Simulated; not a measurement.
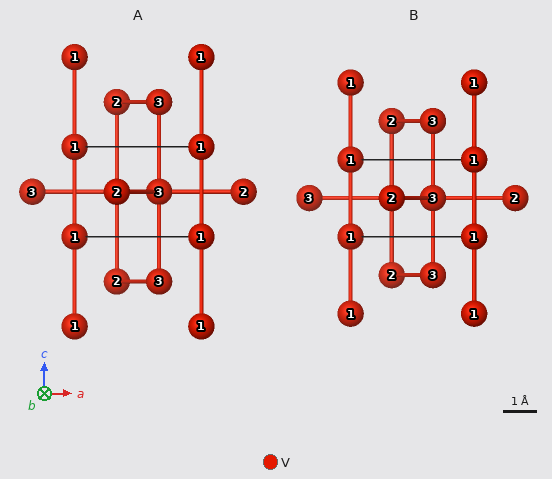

Two geometries of solid V (built on the omega_191 type) (coarse preliminary run), drawn at one scale. One is the start of a relaxation, the other its converged end. A ball-and-stick model of the cell of the calculation, seen along the b axis.

Theory: DFT PBEsol, scalar-relativistic, plane waves, PAW. Settings: plane-wave cutoff 420 eV; k-point mesh 6 × 6 × 6; occupations gaussian; smearing width 0.1 eV; collinear spin; cell and atoms relaxed; force threshold 0.04 eV/Å; at most 70 steps.

> Which of the two is the end point?

Structure B is the relaxed one. Case: omega type (P6/mmm, No. 191). The atoms keep their places relative to the cell (all moves are under 0.005 Å). The drawn cell changes as follows: a = b 4.499 → 4.385 Å (−2.5 %), c 2.758 → 2.368 Å (−14.2 %); the volume changes by −18.5 %. Near-neighbour distances that change, for instance: V1–V1 2.758 → 2.368 Å, V1–V2 2.941 → 2.795 Å, V2–V3 2.598 → 2.531 Å. The space group stays P6/mmm (No. 191). Over 5 accepted moves (6 points after the start) the energy falls by 378 meV per atom. All forces vanish by symmetry, so only the cell relaxes. Pressure: −24.86 GPa at the start and −0.14 GPa at the end. The SCF was repeated once at an unchanged geometry on a basis and grid sized afresh for the cell, which shifted the energy by 0.9 meV per atom at most. The run took of the order of 30 core-seconds on a shared host.

Limits of the set-up: the k-point mesh is coarse for a cell with partly filled bands.
